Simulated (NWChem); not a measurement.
## GW calculation of AlH2ClO

The run: GW calculation of AlH2ClO, SMILES [OH][AlH][Cl]. Method and program: G0W0 (S12g)/cc-pVTZ, RKS, dispersion own D3(0) (NWChem 7.3.0).

The geometry comes from this level: PBE0-D4/def2-TZVP.

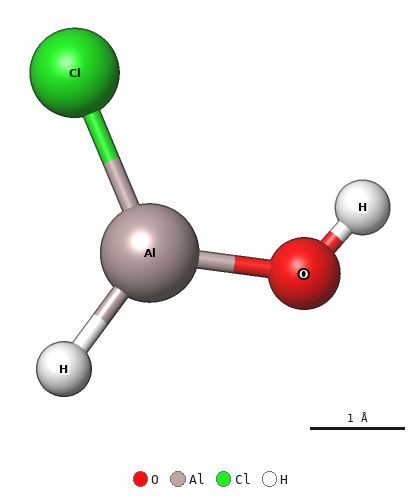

Figure 1. The structure (ball-and-stick view, seen on its broad side). Sticks mark near contacts. Bond lengths as drawn: Al–Cl 2.10 Å, Al–H 1.56 Å, Al–O 1.68 Å and H–O 0.96 Å.

## Input file
```
start struct
title "AlClH2O"
memory stack 880 mb heap 220 mb global 1100 mb
geometry units angstroms noautoz
  load format xyz struct.xyz
end
basis spherical bse
  * library cc-pVTZ
end
basis "ri basis" spherical bse
  * library def2-universal-JKFIT
end
dft
  xc s12g
  mult 1
  grid coarse
  convergence energy 1e-08
  direct
  noprint "final vectors analysis"
end
gw
  method analytic
  states alpha occ 3 vir 3
  rpa
end
task dft gw
```

## File struct.xyz
```
5
AlClH2O
O     -1.110100     0.370900    -0.514400
Al     0.431000     0.184900     0.137500
Cl     1.114900    -1.725400     0.662800
H     -1.719500    -0.349100    -0.669500
H      1.333500     1.445000     0.342200
```

Machine: 1 thread of AMD EPYC (Zen 3), 24 GiB of memory available, shared host.

Run as:
```bash
nwchem struct.nw > struct.out
```

## Log
```
Northwest Computational Chemistry Package (NWChem) 7.3.0
             --------------------------------------------------------

           Job information
           ---------------

    nwchem branch   = 7.3.0
    use scalapack   = T
    input           = struct.nw
    prefix          = struct.
    data base       = ./struct.db
    status          = startup
    nproc           =        1

           Memory information
           ------------------

    heap     =     28835840 doubles =      220.0 Mbytes
    stack    =    115343357 doubles =      880.0 Mbytes
    global   =    144179200 doubles =     1100.0 Mbytes (distinct from heap & stack)
    total    =    288358397 doubles =     2200.0 Mbytes
    verify   = yes
    hardfail = no

           Directory information
           ---------------------

  0 permanent = .
  0 scratch   = .

                                NWChem Input Module
                                -------------------

                                      AlClH2O
                                      -------

 Scaling coordinates for geometry "geometry" by  1.889725989
 (inverse scale =  0.529177249)

 CS  symmetry detected

                             Geometry "geometry" -> ""
                             -------------------------

 Output coordinates in angstroms (scale by  1.889725989 to convert to a.u.)

  No.       Tag          Charge          X              Y              Z
 ---- ---------------- ---------- -------------- -------------- --------------
    1 O                    8.0000    -0.55079871     1.82880544     0.00000000
    2 Al                  13.0000     0.53533288     0.54238523     0.00000000
    3 Cl                  17.0000    -0.18365652    -1.42636047     0.00000000
    4 H                    1.0000    -1.50167400     1.73051745     0.00000000
    5 H                    1.0000     2.07089702     0.83615909     0.00000000

      Atomic Mass
      -----------

      O                 15.994910
      Al                26.981540
      Cl                34.968850
      H                  1.007825

 Effective nuclear repulsion energy (a.u.)     129.3016002664

            Nuclear Dipole moment (a.u.)
            ----------------------------
        X                 Y               Z
 ---------------- ---------------- ----------------
    -0.0000000000     0.0000000000     0.0000000000

      Symmetry information
      --------------------

 Group name             Cs
 Group number              2
 Group order               2
 No. of unique centers     5

      Symmetry unique atoms

     1    2    3    4    5

            XYZ format geometry
            -------------------
     5
 geometry
 O                    -0.55079871     1.82880544     0.00000000
 Al                    0.53533288     0.54238523     0.00000000
 Cl                   -0.18365652    -1.42636047     0.00000000
 H                    -1.50167400     1.73051745     0.00000000
 H                     2.07089702     0.83615909     0.00000000

 ==============================================================================
                                internuclear distances
 ------------------------------------------------------------------------------
       center one      |      center two      | atomic units |  angstroms
 ------------------------------------------------------------------------------
    2 Al               |   1 O                |     3.18157  |     1.68361
    3 Cl               |   2 Al               |     3.96073  |     2.09593
    4 H                |   1 O                |     1.80647  |     0.95594
    5 H                |   2 Al               |     2.95442  |     1.56341
 ------------------------------------------------------------------------------
                         number of included internuclear distances:          4
 ==============================================================================

 ==============================================================================
                                 internuclear angles
 ------------------------------------------------------------------------------
        center 1       |       center 2       |       center 3       |  degrees
 ------------------------------------------------------------------------------
    2 Al               |   1 O                |   4 H                |   124.27
    1 O                |   2 Al               |   3 Cl               |   119.76
    1 O                |   2 Al               |   5 H                |   119.34
    3 Cl               |   2 Al               |   5 H                |   120.89
 ------------------------------------------------------------------------------
                            number of included internuclear angles:          4
 ==============================================================================

 Summary of "ao basis" -> "" (spherical)
 ------------------------------------------------------------------------------
       Tag                 Description            Shells   Functions and Types
 ---------------- ------------------------------  ------  ---------------------
 *                          cc-pVTZ                   on all atoms

 Summary of "ri basis" -> "" (spherical)
 ------------------------------------------------------------------------------
       Tag                 Description            Shells   Functions and Types
 ---------------- ------------------------------  ------  ---------------------
 *                    def2-universal-JKFIT            on all atoms

                                 NWChem GW Module
                                 ----------------

                                      AlClH2O

                                 NWChem DFT Module
                                 -----------------

                                      AlClH2O

                      Basis "ao basis" -> "ao basis" (spherical)
                      -----
  [basis functions not shown]

 Summary of "ao basis" -> "ao basis" (spherical)
 ------------------------------------------------------------------------------
       Tag                 Description            Shells   Functions and Types
 ---------------- ------------------------------  ------  ---------------------
 O                          cc-pVTZ                 10       30   4s3p2d1f
 Al                         cc-pVTZ                 12       34   5s4p2d1f
 Cl                         cc-pVTZ                 12       34   5s4p2d1f
 H                          cc-pVTZ                  6       14   3s2p1d

 Summary of "ao basis" -> "ao basis" (spherical)
 ------------------------------------------------------------------------------
       Tag                 Description            Shells   Functions and Types
 ---------------- ------------------------------  ------  ---------------------
 O                          cc-pVTZ                 10       30   4s3p2d1f
 Al                         cc-pVTZ                 12       34   5s4p2d1f
 Cl                         cc-pVTZ                 12       34   5s4p2d1f
 H                          cc-pVTZ                  6       14   3s2p1d

      Symmetry analysis of basis
      --------------------------

        a'         86
        a"         40

  Caching 1-el integrals
  itol2e modified to match energy
  convergence criterion.
  tol_rho modified to match energy
  convergence criterion.

            General Information
            -------------------
          SCF calculation type: DFT
          Wavefunction type:  closed shell.
          No. of atoms     :     5
          No. of electrons :    40
           Alpha electrons :    20
            Beta electrons :    20
          Charge           :     0
          Spin multiplicity:     1
          Use of symmetry is: on ; symmetry adaption is: on
          Maximum number of iterations:  50
          This is a Direct SCF calculation.
          AO basis - number of functions:   126
                     number of shells:    46
          Convergence on energy requested:  1.00D-08
          Convergence on density requested:  1.00D-05
          Convergence on gradient requested:  5.00D-04

              XC Information
              --------------
                         S12g Method XC Functional
                        Slater Exchange Functional  1.038 local
                S12g(GGA-part) Exchange Functional  1.000 non-local
            Perdew 1991 LDA Correlation Functional  1.000 local
           PerdewBurkeErnz. Correlation Functional  1.000 non-local

             Grid Information
             ----------------
          Grid used for XC integration:  coarse
          Radial quadrature: Mura-Knowles
          Angular quadrature: Lebedev.
          Tag              B.-S. Rad. Rad. Pts. Rad. Cut. Ang. Pts.
          ---              ---------- --------- --------- ---------
          O                   0.60       35           9.0       302
          Al                  1.25       70           8.0       302
          Cl                  1.00       70          10.0       302
          H                   0.35       35          10.0       302
          Grid pruning is: on
          Number of quadrature shells:   245
          Spatial weights used:  Erf1

          Convergence Information
          -----------------------
          Convergence aids based upon iterative change in
          total energy or number of iterations.
          Levelshifting, if invoked, occurs when the
          HOMO/LUMO gap drops below (HL_TOL):  1.00D-02
          DIIS, if invoked, will attempt to extrapolate
          using up to (NFOCK): 10 stored Fock matrices.

                    Damping( 0%)  Levelshifting(0.5)       DIIS
                  --------------- ------------------- ---------------
          dE  on:    start            ASAP                start
          dE off:    2 iters         50 iters            50 iters

      Screening Tolerance Information
      -------------------------------
          Density screening/tol_rho:  1.00D-11
          AO Gaussian exp screening on grid/accAOfunc:  18
          CD Gaussian exp screening on grid/accCDfunc:  20
          XC Gaussian exp screening on grid/accXCfunc:  20
          Schwarz screening/accCoul:  1.00D-09

      Dispersion Parameters
      ---------------------

             DFT-D3 Model
          s6 scale factor  :        1.000000000000
          s8 scale factor  :        0.844325150000
          sr6 scale factor :        1.177559540000
          sr8 scale factor :        1.000000000000
              vdW contrib  :       -0.001141085119

      Superposition of Atomic Density Guess
      -------------------------------------

 Sum of atomic energies:        -777.14623721

      Non-variational initial energy
      ------------------------------

 Total energy =    -777.635783
 1-e energy   =   -1332.787116
 2-e energy   =     425.849732
 HOMO         =      -0.422302
 LUMO         =       0.000198

      Symmetry analysis of molecular orbitals - initial
      -------------------------------------------------

  Numbering of irreducible representations:

     1 a'          2 a"

  Orbital symmetries:

     1 a'          2 a'          3 a'          4 a'          5 a'
     6 a'          7 a"          8 a'          9 a'         10 a'
    11 a"         12 a'         13 a'         14 a'         15 a'
    16 a'         17 a"         18 a'         19 a"         20 a'
    21 a'         22 a"         23 a'         24 a'         25 a'
    26 a'         27 a"         28 a'         29 a"         30 a'

   Time after variat. SCF:      2.7
   Time prior to 1st pass:      2.7

 Grid_pts file          = ./struct.gridpts.0
 Record size in doubles =  12289        No. of grid_pts per rec  =   3070
 Max. records in memory =     28        Max. recs in file   = *********

           Memory utilization after 1st SCF pass:
           Heap Space remaining (MW):        0.00                 136
          Stack Space remaining (MW):      115.34           115342548

   convergence    iter        energy       DeltaE   RMS-Dens  Diis-err    time
 ---------------- ----- ----------------- --------- --------- ---------  ------
 d= 0,ls=0.0,diis     1   -779.1063909833 -9.08D+02  8.55D-03  8.54D-01     7.2
 d= 0,ls=0.0,diis     2   -778.7678255532  3.39D-01  6.20D-03  4.00D+00    11.8
 d= 0,ls=0.0,diis     3   -779.1770812971 -4.09D-01  1.45D-03  9.70D-02    16.4
 d= 0,ls=0.0,diis     4   -779.1838788539 -6.80D-03  6.98D-04  2.56D-02    20.9
 d= 0,ls=0.0,diis     5   -779.1874462394 -3.57D-03  1.17D-04  7.81D-04    26.1
  Resetting Diis
 d= 0,ls=0.0,diis     6   -779.1875420385 -9.58D-05  2.37D-05  2.06D-05    31.3
 d= 0,ls=0.0,diis     7   -779.1875440904 -2.05D-06  1.29D-05  1.77D-06    36.5
 d= 0,ls=0.0,diis     8   -779.1875438087  2.82D-07  7.00D-06  4.79D-06    41.7
 d= 0,ls=0.0,diis     9   -779.1875443163 -5.08D-07  1.82D-06  3.13D-07    46.9
 d= 0,ls=0.0,diis    10   -779.1875443461 -2.98D-08  2.37D-07  4.13D-09    52.1
 d= 0,ls=0.0,diis    11   -779.1875443466 -4.62D-10  6.75D-08  2.08D-10    57.3

         Total DFT energy =     -779.187544346554
      One electron energy =    -1335.592823129696
           Coulomb energy =      483.377945268303
    Exchange-Corr. energy =      -56.273125666394
 Nuclear repulsion energy =      129.301600266352

    Dispersion correction =       -0.001141085119

 Numeric. integr. density =       39.999975814376

     Total iterative time =     54.7s

                  Occupations of the irreducible representations
                  ----------------------------------------------

                     irrep           alpha         beta
                     --------     --------     --------
                     a'               16.0         16.0
                     a"                4.0          4.0

 center of mass
 --------------
 x =  -0.00506813 y =  -0.08048155 z =   0.00000000

 moments of inertia (a.u.)
 ------------------
         486.217962483585           0.000000000000           0.000000000000
           0.000000000000          72.702175539713           0.000000000000
           0.000000000000           0.000000000000         558.920138023298

     Multipole analysis of the density
     ---------------------------------

     L   x y z        total         alpha         beta         nuclear
     -   - - -        -----         -----         ----         -------
     0   0 0 0     -0.000000    -20.000000    -20.000000     40.000000

     1   1 0 0     -0.247557     -0.123778     -0.123778     -0.000000
     1   0 1 0      0.219618      0.109809      0.109809      0.000000
     1   0 0 1     -0.000000     -0.000000     -0.000000      0.000000

     2   2 0 0    -21.856566    -34.621643    -34.621643     47.386720
     2   1 1 0     -1.265342      0.612809      0.612809     -2.490960
     2   1 0 1     -0.000000     -0.000000     -0.000000      0.000000
     2   0 2 0    -26.715777   -136.311456   -136.311456    245.907136
     2   0 1 1      0.000000      0.000000      0.000000      0.000000
     2   0 0 2    -21.478681    -10.739341    -10.739341      0.000000

                             ***********************
                             ***        GW       ***
                             ***********************

                      Basis "ri basis" -> "ri basis" (spherical)
                      -----
  [basis functions not shown]

 Summary of "ri basis" -> "ri basis" (spherical)
 ------------------------------------------------------------------------------
       Tag                 Description            Shells   Functions and Types
 ---------------- ------------------------------  ------  ---------------------
 O                    def2-universal-JKFIT          25       77   10s8p4d2f1g
 Al                   def2-universal-JKFIT          38      128   13s11p9d4f1g
 Cl                   def2-universal-JKFIT          38      128   13s11p9d4f1g
 H                    def2-universal-JKFIT           6       18   2s2p2d

                 Memory Information
                 ------------------
          Available GA per process is          1099.9 MBs
          Available stack per process is        880.0 MBs
          Available heap per process is           0.0 MBs

          Peak memory in Initialization
              Peak GA per process is                  9.2 MBs
              Peak stack per process is               0.2 MBs
              Peak heap per process is                9.7 MBs
              Memory not in MA per process            0.0 MBs

          Peak memory in AFF Calculation
              Peak GA per process is                 48.2 MBs
              Peak stack per process is              34.3 MBs
              Peak heap per process is                0.0 MBs
              Memory not in MA per process           34.3 MBs

          Computing 2-center integrals
          Computing Inverse Cholesky factor
          Computing 3-center integrals
          Computing V_xc ...

 Grid_pts file          = ./struct.gridpts.0
 Record size in doubles =  12289        No. of grid_pts per rec  =   3070
 Max. records in memory =     28        Max. recs in file   = *********

          Computing Sigma_x
          Computing RPA polarizability
          Solving quasiparticle equations

                  Alpha Orbitals
          State     Energy (eV)     Error (eV)
          -----------------------------------
@GW        18        -11.505           0.002
@GW        19        -11.057           0.002
@GW        20        -10.977           0.002
@GW        21          1.023           0.002
@GW        22          1.497           0.002
@GW        23          2.832           0.002

   Applying  -3.2817 eV scissor-shift to rest of particle states

   Applying   2.5019 eV scissor-shift to rest of hole states

  Exact exchange energy   =          -54.701730761773
 RPA correlation energy   =           -0.980352447486
  GM correlation energy   =           -0.528166873953

       Total RPA energy   =         -778.596506902034
        Total GM energy   =         -778.144321328501

     GW Timing Statistics
   ------------------------
   Init.   :          0.1s
     ERIs  :          1.3s
     Distr.:          0.0s
     Vxc   :          0.2s
   Sigma_x :          0.0s
   RPA     :          2.0s
   Wmn     :          0.0s
   Sigma_c :          0.0s
   GW total:          3.7s

 Task  times  cpu:       61.0s     wall:       61.0s
 Total times  cpu:       61.1s     wall:       61.1s
```

## Results in brief

| quantity | value |
| --- | --- |
| outcome | converged |
| total energy | −779.187544 hartree |
| dispersion energy | −0.001141 hartree |
| basis functions | 126 |
| dipole moment | 0.84 D |
| wall time | 62 s |
| peak memory | 0.26 GiB |
